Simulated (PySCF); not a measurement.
# C2H7GeNO: core binding energies at several levels of theory

How much do the core binding energies of C2H7GeNO (`[CH3][GeH2][C](N)=O`) depend on the level of theory, and what does each level cost?

Computed with PySCF 2.14.0, with density-fitted response routines of our own, on a single molecule in the gas phase. Atoms count from 0, in the outputs and in this text.

## (1) The molecule as given

12 atoms, charge 0, multiplicity 1; geometry from: GFN2-xTB. The atoms were then displaced at random by about 0.01 Å, so the start is not that level's minimum.

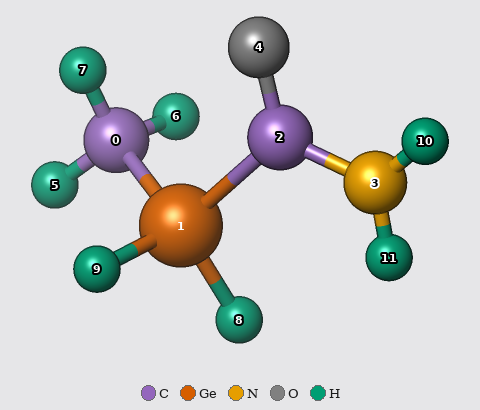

The starting geometry (carbon purple, germanium orange, nitrogen amber, oxygen grey, hydrogen teal), atoms numbered.

## (2) Relaxing the molecule at PBE0-D3(BJ)/def2-SVP

The job: settings as JSON, then the geometry in Å.

```
{"job": {"xc": "PBE0", "basis": "def2-SVP", "d3": "d3bj", "grid": 1, "shake": 0.01, "kind": "geom"}, "charge": 0, "multiplicity": 1}
C     -1.952320     0.200500     0.566400
Ge    -0.492220    -0.233380    -0.640810
C      1.219710    -0.315510     0.370930
N      2.356160     0.214330    -0.226740
O      1.280330    -0.818040     1.471470
H     -2.935360     0.161430     0.052150
H     -1.847530     1.234670     0.946800
H     -1.960110    -0.452900     1.402130
H     -0.363810     0.766540    -1.765030
H     -0.744970    -1.561750    -1.288920
H      3.213070     0.176140     0.244890
H      2.266730     0.599700    -1.142310
```

Started as:

```
OMP_NUM_THREADS=1 python probes_run.py task.json out
```

One launch serves the whole session: the jobs run in the order shown.

The log of the run:

```text
step   0  E = -2286.50084930  max force = 0.060091
step   1  E = -2286.50611307  max force = 0.010835
step   2  E = -2286.50652990  max force = 0.002662
step   3  E = -2286.50656969  max force = 0.002922
step   4  E = -2286.50663490  max force = 0.000767
step   5  E = -2286.50665089  max force = 0.000591
step   6  E = -2286.50666446  max force = 0.000660
step   7  E = -2286.50667665  max force = 0.000642
step   8  E = -2286.50669167  max force = 0.000770
step   9  E = -2286.50670213  max force = 0.000545
step  10  E = -2286.50670740  max force = 0.000387
optimisation converged
```

Wall time 74 s (1 thread of Arm Neoverse V1, shared host); peak memory 0.49 GiB.

Relaxation path:

```
step  energy from step 0 (eV)  largest force component (eV/Å)
   0                   0.0000                          3.0900
   1                  -0.1432                          0.5572
   2                  -0.1546                          0.1369
   3                  -0.1557                          0.1503
   4                  -0.1574                          0.0394
   5                  -0.1579                          0.0304
   6                  -0.1582                          0.0339
   7                  -0.1586                          0.0330
   8                  -0.1590                          0.0396
   9                  -0.1593                          0.0280
  10                  -0.1594                          0.0199
```

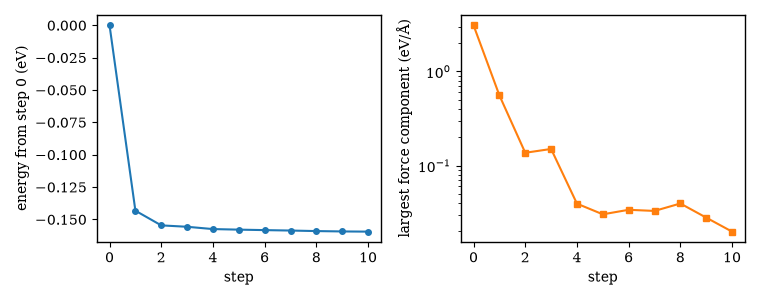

Energy and largest force along the relaxation.

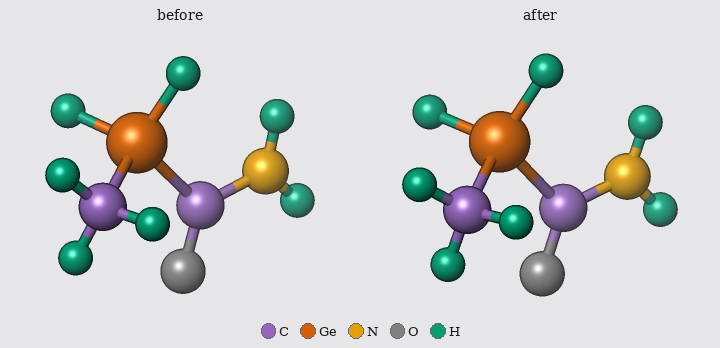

Before and after, at one scale.

Close pairs (by a distance rule), those that changed most:

```
  bond  before (Å)  after (Å)  change (Å)
Ge1–H9       1.499      1.540      +0.041
 C0–H7       1.061      1.100      +0.039
Ge1–H8       1.510      1.548      +0.038
N3–H10       0.979      1.015      +0.036
 C2–N3       1.389      1.355      -0.034
N3–H11       0.997      1.010      +0.012
 C0–H5       1.110      1.099      -0.011
Ge1–C2       1.990      2.000      +0.010
```

The final coordinates are the input of the step that follows.

```
                         at the end point                value
  point group (found at 0.08 Å tolerance)                   C1
rotational constants (GHz, main isotopes)  5.620, 2.189, 1.733
                        dipole moment (D)                 3.01
```

## (3) Core holes by ΔSCF: SCAN, X2C

The job: settings as JSON, then the geometry in Å.

```
{"job": {"kind": "xps"}, "charge": 0, "multiplicity": 1}
C     -1.912822     0.193006     0.558035
Ge    -0.506999    -0.230699    -0.714372
C      1.179214    -0.289872     0.360293
N      2.307435     0.220922    -0.190152
O      1.144677    -0.793541     1.465055
H     -2.910858    -0.009396     0.145496
H     -1.854966     1.249719     0.854871
H     -1.752258    -0.429687     1.450024
H     -0.412576     0.802057    -1.863766
H     -0.709114    -1.626520    -1.333802
H      3.167365     0.204267     0.348761
H      2.300338     0.681299    -1.088827
```

Level: delta-SCF UKS SCAN, pcX-2 on the ionised atom, pcseg-1 elsewhere, spin-free X2C.

The log of the run:

```text
ground state, core basis on atom 0 (C), 149 functions
  cycle   1  E = -2304.20950484  |g| = 8.37e-01
  cycle   2  E = -2303.00770817  |g| = 2.39e+00
  cycle   3  E = -2304.33468432  |g| = 3.42e-01
  cycle   4  E = -2304.35704533  |g| = 1.63e-01
  cycle   5  E = -2304.36303091  |g| = 2.80e-02
  cycle   6  E = -2304.36323819  |g| = 1.11e-02
  cycle   7  E = -2304.36326358  |g| = 3.18e-03
  cycle   8  E = -2304.36326720  |g| = 5.93e-04
  cycle   9  E = -2304.36327027  |g| = 2.09e-04
  E(ground) = -2304.50645879 Eh
hole in C 1s of atom 0
  cycle   1  E = -2293.12233841  |g| = 1.50e+00
  cycle   2  E = -2292.46300589  |g| = 1.79e+00
  cycle   3  E = -2293.64966392  |g| = 3.27e-01
  cycle   4  E = -2293.68429210  |g| = 1.60e-01
  cycle   5  E = -2293.69130781  |g| = 1.03e-01
  cycle   6  E = -2293.69509771  |g| = 3.75e-02
  cycle   7  E = -2293.69571802  |g| = 7.49e-03
  cycle   8  E = -2293.69574514  |g| = 3.63e-03
  cycle   9  E = -2293.69574946  |g| = 1.31e-03
  cycle  10  E = -2293.69575317  |g| = 5.43e-04
  cycle  11  E = -2293.69575186  |g| = 1.19e-04
  E(ion) = -2293.83857321 Eh   <S^2> = 0.7679   hole on atom = 1.000   binding energy = 290.288 eV
ground state, core basis on atom 2 (C), 149 functions
  cycle   1  E = -2304.36920819  |g| = 5.70e-02
  cycle   2  E = -2304.36920703  |g| = 1.42e-02
  cycle   3  E = -2304.36918131  |g| = 1.67e-02
  cycle   4  E = -2304.36926218  |g| = 2.38e-03
  cycle   5  E = -2304.36926065  |g| = 1.41e-03
  cycle   6  E = -2304.36925843  |g| = 2.87e-04
  E(ground) = -2304.51218164 Eh
hole in C 1s of atom 2
  cycle   1  E = -2293.02737913  |g| = 1.51e+00
  cycle   2  E = -2290.58997606  |g| = 2.38e+00
  cycle   3  E = -2293.27791928  |g| = 7.28e-01
  cycle   4  E = -2293.47734425  |g| = 5.22e-01
  cycle   5  E = -2293.48279698  |g| = 5.01e-01
  cycle   6  E = -2293.58683911  |g| = 1.13e-01
  cycle   7  E = -2293.59275558  |g| = 2.76e-02
  cycle   8  E = -2293.59310593  |g| = 8.44e-03
  cycle   9  E = -2293.59314478  |g| = 3.30e-03
  cycle  10  E = -2293.59315224  |g| = 1.69e-03
  cycle  11  E = -2293.59315807  |g| = 8.96e-04
  cycle  12  E = -2293.59315842  |g| = 3.85e-04
  E(ion) = -2293.73481068 Eh   <S^2> = 0.7800   hole on atom = 1.000   binding energy = 293.267 eV
ground state, core basis on atom 3 (N), 149 functions
  cycle   1  E = -2304.37512427  |g| = 7.57e-02
  cycle   2  E = -2304.37492011  |g| = 4.01e-02
  cycle   3  E = -2304.37468916  |g| = 5.28e-02
  cycle   4  E = -2304.37518494  |g| = 1.47e-02
  cycle   5  E = -2304.37523042  |g| = 6.93e-04
  cycle   6  E = -2304.37523472  |g| = 1.91e-04
  E(ground) = -2304.51697977 Eh
hole in N 1s of atom 3
  cycle   1  E = -2288.75579052  |g| = 1.86e+00
  cycle   2  E = -2287.61389926  |g| = 2.37e+00
  cycle   3  E = -2289.15237102  |g| = 8.48e-01
  cycle   4  E = -2289.26640924  |g| = 6.87e-01
  cycle   5  E = -2289.45080449  |g| = 8.55e-02
  cycle   6  E = -2289.45315695  |g| = 4.88e-02
  cycle   7  E = -2289.45443191  |g| = 9.58e-03
  cycle   8  E = -2289.45448032  |g| = 3.69e-03
  cycle   9  E = -2289.45448808  |g| = 1.01e-03
  cycle  10  E = -2289.45448939  |g| = 5.01e-04
  cycle  11  E = -2289.45448934  |g| = 2.23e-04
  E(ion) = -2289.59475795 Eh   <S^2> = 0.7652   hole on atom = 1.000   binding energy = 406.054 eV
ground state, core basis on atom 4 (O), 149 functions
  cycle   1  E = -2304.39107967  |g| = 9.97e-02
  cycle   2  E = -2304.38906326  |g| = 1.12e-01
  cycle   3  E = -2304.39013419  |g| = 8.19e-02
  cycle   4  E = -2304.39139106  |g| = 1.20e-02
  cycle   5  E = -2304.39142390  |g| = 1.10e-03
  cycle   6  E = -2304.39142510  |g| = 4.44e-04
  E(ground) = -2304.53205006 Eh
hole in O 1s of atom 4
  cycle   1  E = -2283.81728644  |g| = 2.23e+00
  cycle   2  E = -2283.16870879  |g| = 2.30e+00
  cycle   3  E = -2284.47437044  |g| = 6.48e-01
  cycle   4  E = -2284.49108816  |g| = 5.83e-01
  cycle   5  E = -2284.65546304  |g| = 6.87e-02
  cycle   6  E = -2284.65745884  |g| = 2.67e-02
  cycle   7  E = -2284.65777558  |g| = 7.01e-03
  cycle   8  E = -2284.65780295  |g| = 3.15e-03
  cycle   9  E = -2284.65781185  |g| = 1.16e-03
  cycle  10  E = -2284.65781382  |g| = 7.63e-04
  cycle  11  E = -2284.65781529  |g| = 4.03e-04
  E(ion) = -2284.79955928 Eh   <S^2> = 0.7656   hole on atom = 1.000   binding energy = 536.948 eV
```

Wall time 29 s (1 thread of Arm Neoverse V1, shared host); peak memory 0.52 GiB.

The holes in one table. −ε is the ground-state orbital energy:

```
     hole  stands for                 environment  ΔSCF (eV)  −ε (eV)   ⟨S²⟩
C1s on C0          C0  methyl carbon bonded to Ge     290.29    273.5  0.768
C1s on C2          C2             carbonyl carbon     293.27    276.3  0.780
N1s on N3          N3         amide-type nitrogen     406.05    386.9  0.765
O1s on O4          O4  amide-type carbonyl oxygen     536.95    515.8  0.766
```

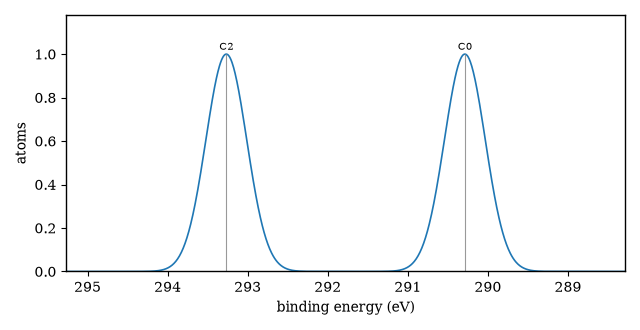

The C1s photoelectron lines, weighted by the number of atoms. Lines are broadened to a width of 0.60 eV (Gaussian).

## (4) Core-electron binding energies: B3LYP, X2C

Same as in step 3 but for these lines:

```diff
@@ -1,2 +1,2 @@
-{"job": {"kind": "xps"}, "charge": 0, "multiplicity": 1}
+{"job": {"kind": "xps", "xc": "B3LYP"}, "charge": 0, "multiplicity": 1}
 C     -1.912822     0.193006     0.558035
```

With the program's defaults for keys left out, this is: delta-SCF UKS B3LYP, pcX-2 on the ionised atom, pcseg-1 elsewhere, spin-free X2C.

The log of the run:

```text
ground state, core basis on atom 0 (C), 149 functions
  cycle   1  E = -2304.38812788  |g| = 8.64e-01
  cycle   2  E = -2303.48352328  |g| = 2.19e+00
  cycle   3  E = -2304.53410186  |g| = 2.52e-01
  cycle   4  E = -2304.54521512  |g| = 1.33e-01
  cycle   5  E = -2304.54899210  |g| = 1.86e-02
  cycle   6  E = -2304.54906411  |g| = 8.30e-03
  cycle   7  E = -2304.54907928  |g| = 1.70e-03
  cycle   8  E = -2304.54908371  |g| = 4.17e-04
  E(ground) = -2304.55262745 Eh
hole in C 1s of atom 0
  cycle   1  E = -2293.31214534  |g| = 1.51e+00
  cycle   2  E = -2292.81245517  |g| = 1.72e+00
  cycle   3  E = -2293.85132148  |g| = 2.54e-01
  cycle   4  E = -2293.87657094  |g| = 6.31e-02
  cycle   5  E = -2293.87819991  |g| = 2.53e-02
  cycle   6  E = -2293.87848533  |g| = 7.31e-03
  cycle   7  E = -2293.87850210  |g| = 4.51e-03
  cycle   8  E = -2293.87851026  |g| = 1.51e-03
  cycle   9  E = -2293.87851269  |g| = 7.60e-04
  cycle  10  E = -2293.87851336  |g| = 1.55e-04
  E(ion) = -2293.88220996 Eh   <S^2> = 0.7603   hole on atom = 1.000   binding energy = 290.357 eV
ground state, core basis on atom 2 (C), 149 functions
  cycle   1  E = -2304.55416517  |g| = 4.86e-02
  cycle   2  E = -2304.55392033  |g| = 4.47e-02
  cycle   3  E = -2304.55422977  |g| = 2.40e-02
  cycle   4  E = -2304.55431500  |g| = 1.07e-02
  cycle   5  E = -2304.55434084  |g| = 8.85e-04
  cycle   6  E = -2304.55434145  |g| = 1.72e-04
  E(ground) = -2304.55778007 Eh
hole in C 1s of atom 2
  cycle   1  E = -2293.21677400  |g| = 1.51e+00
  cycle   2  E = -2291.01815502  |g| = 2.32e+00
  cycle   3  E = -2293.52166821  |g| = 6.61e-01
  cycle   4  E = -2293.70784758  |g| = 4.08e-01
  cycle   5  E = -2293.73019139  |g| = 3.31e-01
  cycle   6  E = -2293.77066790  |g| = 9.27e-02
  cycle   7  E = -2293.77455807  |g| = 1.37e-02
  cycle   8  E = -2293.77464574  |g| = 5.69e-03
  cycle   9  E = -2293.77466453  |g| = 1.94e-03
  cycle  10  E = -2293.77467279  |g| = 1.14e-03
  cycle  11  E = -2293.77467713  |g| = 6.24e-04
  cycle  12  E = -2293.77467861  |g| = 2.87e-04
  E(ion) = -2293.77802919 Eh   <S^2> = 0.7664   hole on atom = 1.000   binding energy = 293.332 eV
ground state, core basis on atom 3 (N), 149 functions
  cycle   1  E = -2304.55967649  |g| = 5.47e-02
  cycle   2  E = -2304.55959223  |g| = 2.86e-02
  cycle   3  E = -2304.55960054  |g| = 2.77e-02
  cycle   4  E = -2304.55974870  |g| = 7.48e-03
  cycle   5  E = -2304.55976053  |g| = 5.56e-04
  cycle   6  E = -2304.55976024  |g| = 1.40e-04
  E(ground) = -2304.56357689 Eh
hole in N 1s of atom 3
  cycle   1  E = -2288.94815692  |g| = 1.87e+00
  cycle   2  E = -2288.18643660  |g| = 2.19e+00
  cycle   3  E = -2289.45749817  |g| = 6.87e-01
  cycle   4  E = -2289.52689664  |g| = 5.46e-01
  cycle   5  E = -2289.63896409  |g| = 4.04e-02
  cycle   6  E = -2289.63954016  |g| = 1.54e-02
  cycle   7  E = -2289.63965877  |g| = 4.23e-03
  cycle   8  E = -2289.63966891  |g| = 1.39e-03
  cycle   9  E = -2289.63966937  |g| = 3.69e-04
  E(ion) = -2289.64342854 Eh   <S^2> = 0.7586   hole on atom = 1.000   binding energy = 405.998 eV
ground state, core basis on atom 4 (O), 149 functions
  cycle   1  E = -2304.57598308  |g| = 6.96e-02
  cycle   2  E = -2304.57536829  |g| = 6.56e-02
  cycle   3  E = -2304.57570989  |g| = 4.91e-02
  cycle   4  E = -2304.57614487  |g| = 3.95e-03
  cycle   5  E = -2304.57614940  |g| = 5.70e-04
  cycle   6  E = -2304.57614764  |g| = 8.44e-05
  E(ground) = -2304.57965427 Eh
hole in O 1s of atom 4
  cycle   1  E = -2284.01535936  |g| = 2.24e+00
  cycle   2  E = -2283.51254156  |g| = 2.25e+00
  cycle   3  E = -2284.73947182  |g| = 5.26e-01
  cycle   4  E = -2284.75993584  |g| = 4.49e-01
  cycle   5  E = -2284.84985853  |g| = 4.77e-02
  cycle   6  E = -2284.85062509  |g| = 1.84e-02
  cycle   7  E = -2284.85078692  |g| = 2.97e-03
  cycle   8  E = -2284.85079267  |g| = 9.84e-04
  cycle   9  E = -2284.85079288  |g| = 4.16e-04
  E(ion) = -2284.85425338 Eh   <S^2> = 0.7579   hole on atom = 1.000   binding energy = 536.755 eV
```

Wall time 40 s (1 thread of Arm Neoverse V1, shared host); peak memory 0.58 GiB.

Binding energies by hole, beside the orbital energy of the ground state; the difference holds orbital relaxation and, for a density functional, its self-interaction error:

```
     hole  stands for                 environment  ΔSCF (eV)  −ε (eV)   ⟨S²⟩
C1s on C0          C0  methyl carbon bonded to Ge     290.36    276.9  0.760
C1s on C2          C2             carbonyl carbon     293.33    279.6  0.766
N1s on N3          N3         amide-type nitrogen     406.00    390.7  0.759
O1s on O4          O4  amide-type carbonyl oxygen     536.76    520.1  0.758
```

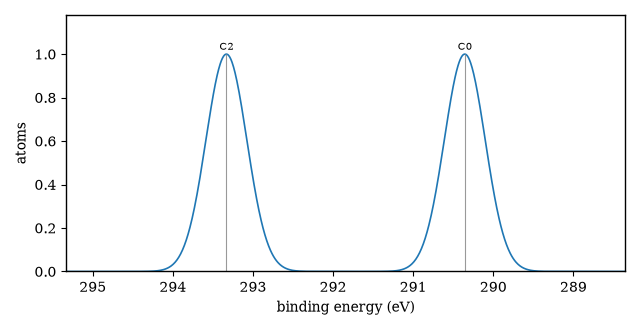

The C1s photoelectron lines, weighted by the number of atoms. Lines are broadened to a width of 0.60 eV (Gaussian).

## (5) Core holes by ΔSCF: PBE0, X2C

Same as in step 4 but for these lines:

```diff
@@ -1,2 +1,2 @@
-{"job": {"kind": "xps", "xc": "B3LYP"}, "charge": 0, "multiplicity": 1}
+{"job": {"kind": "xps", "xc": "PBE0"}, "charge": 0, "multiplicity": 1}
 C     -1.912822     0.193006     0.558035
```

Method: delta-SCF UKS PBE0, pcX-2 on the ionised atom, pcseg-1 elsewhere, spin-free X2C.

The log of the run:

```text
ground state, core basis on atom 0 (C), 149 functions
  cycle   1  E = -2303.84610088  |g| = 8.07e-01
  cycle   2  E = -2303.21558605  |g| = 1.90e+00
  cycle   3  E = -2303.97939651  |g| = 1.86e-01
  cycle   4  E = -2303.98540967  |g| = 9.64e-02
  cycle   5  E = -2303.98743381  |g| = 1.29e-02
  cycle   6  E = -2303.98746871  |g| = 5.81e-03
  cycle   7  E = -2303.98747461  |g| = 1.16e-03
  cycle   8  E = -2303.98747562  |g| = 3.27e-04
  E(ground) = -2303.99037114 Eh
hole in C 1s of atom 0
  cycle   1  E = -2292.77076247  |g| = 1.51e+00
  cycle   2  E = -2292.41718682  |g| = 1.59e+00
  cycle   3  E = -2293.31231419  |g| = 2.39e-01
  cycle   4  E = -2293.33519871  |g| = 5.38e-02
  cycle   5  E = -2293.33616198  |g| = 3.15e-02
  cycle   6  E = -2293.33653289  |g| = 1.17e-02
  cycle   7  E = -2293.33659003  |g| = 2.83e-03
  cycle   8  E = -2293.33659692  |g| = 1.13e-03
  cycle   9  E = -2293.33659701  |g| = 7.41e-04
  cycle  10  E = -2293.33659849  |g| = 1.53e-04
  E(ion) = -2293.33961347 Eh   <S^2> = 0.7635   hole on atom = 1.000   binding energy = 289.822 eV
ground state, core basis on atom 2 (C), 149 functions
  cycle   1  E = -2303.99334481  |g| = 6.38e-02
  cycle   2  E = -2303.99315223  |g| = 4.28e-02
  cycle   3  E = -2303.99335634  |g| = 3.13e-02
  cycle   4  E = -2303.99352953  |g| = 1.02e-02
  cycle   5  E = -2303.99355231  |g| = 7.06e-04
  cycle   6  E = -2303.99355306  |g| = 1.59e-04
  E(ground) = -2303.99629576 Eh
hole in C 1s of atom 2
  cycle   1  E = -2292.67610149  |g| = 1.51e+00
  cycle   2  E = -2290.79214774  |g| = 2.21e+00
  cycle   3  E = -2293.02637772  |g| = 5.95e-01
  cycle   4  E = -2293.18564810  |g| = 3.39e-01
  cycle   5  E = -2293.20496280  |g| = 2.63e-01
  cycle   6  E = -2293.23015905  |g| = 7.58e-02
  cycle   7  E = -2293.23278271  |g| = 1.11e-02
  cycle   8  E = -2293.23286097  |g| = 4.97e-03
  cycle   9  E = -2293.23288530  |g| = 2.40e-03
  cycle  10  E = -2293.23290141  |g| = 1.55e-03
  cycle  11  E = -2293.23291405  |g| = 8.91e-04
  cycle  12  E = -2293.23291841  |g| = 4.94e-04
  E(ion) = -2293.23559817 Eh   <S^2> = 0.7739   hole on atom = 1.000   binding energy = 292.813 eV
ground state, core basis on atom 3 (N), 149 functions
  cycle   1  E = -2303.99826376  |g| = 7.49e-02
  cycle   2  E = -2303.99816854  |g| = 3.05e-02
  cycle   3  E = -2303.99814379  |g| = 3.31e-02
  cycle   4  E = -2303.99836609  |g| = 7.55e-03
  cycle   5  E = -2303.99837751  |g| = 5.90e-04
  cycle   6  E = -2303.99837683  |g| = 1.36e-04
  E(ground) = -2304.00147078 Eh
hole in N 1s of atom 3
  cycle   1  E = -2288.40362062  |g| = 1.87e+00
  cycle   2  E = -2287.83744455  |g| = 2.04e+00
  cycle   3  E = -2288.94455602  |g| = 6.28e-01
  cycle   4  E = -2289.01137932  |g| = 4.73e-01
  cycle   5  E = -2289.09562991  |g| = 3.36e-02
  cycle   6  E = -2289.09604796  |g| = 1.05e-02
  cycle   7  E = -2289.09610433  |g| = 3.07e-03
  cycle   8  E = -2289.09611092  |g| = 1.25e-03
  cycle   9  E = -2289.09611192  |g| = 4.16e-04
  E(ion) = -2289.09915459 Eh   <S^2> = 0.7605   hole on atom = 1.000   binding energy = 405.513 eV
ground state, core basis on atom 4 (O), 149 functions
  cycle   1  E = -2304.01460811  |g| = 9.30e-02
  cycle   2  E = -2304.01396455  |g| = 6.74e-02
  cycle   3  E = -2304.01404108  |g| = 6.48e-02
  cycle   4  E = -2304.01481926  |g| = 3.88e-03
  cycle   5  E = -2304.01482070  |g| = 7.70e-04
  cycle   6  E = -2304.01482075  |g| = 8.22e-05
  E(ground) = -2304.01761611 Eh
hole in O 1s of atom 4
  cycle   1  E = -2283.47042710  |g| = 2.24e+00
  cycle   2  E = -2283.11067688  |g| = 2.14e+00
  cycle   3  E = -2284.21674651  |g| = 4.80e-01
  cycle   4  E = -2284.24384399  |g| = 3.80e-01
  cycle   5  E = -2284.30772851  |g| = 4.21e-02
  cycle   6  E = -2284.30832316  |g| = 1.49e-02
  cycle   7  E = -2284.30843092  |g| = 2.57e-03
  cycle   8  E = -2284.30843436  |g| = 9.38e-04
  cycle   9  E = -2284.30843624  |g| = 4.28e-04
  E(ion) = -2284.31119421 Eh   <S^2> = 0.7594   hole on atom = 1.000   binding energy = 536.239 eV
```

Run time: 40 s. Hardware: 1 thread of Arm Neoverse V1, shared host; peak memory 0.58 GiB.

Binding energies by hole, beside the orbital energy of the ground state; the difference holds orbital relaxation and, for a density functional, its self-interaction error:

```
     hole  stands for                 environment  ΔSCF (eV)  −ε (eV)   ⟨S²⟩
C1s on C0          C0  methyl carbon bonded to Ge     289.82    278.2  0.764
C1s on C2          C2             carbonyl carbon     292.81    281.0  0.774
N1s on N3          N3         amide-type nitrogen     405.51    392.5  0.760
O1s on O4          O4  amide-type carbonyl oxygen     536.24    522.2  0.759
```

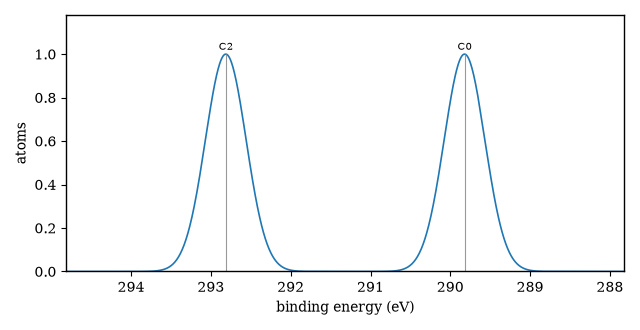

The C1s photoelectron lines, weighted by the number of atoms. Lines are broadened to a width of 0.60 eV (Gaussian).

[end of part 1 of 3]
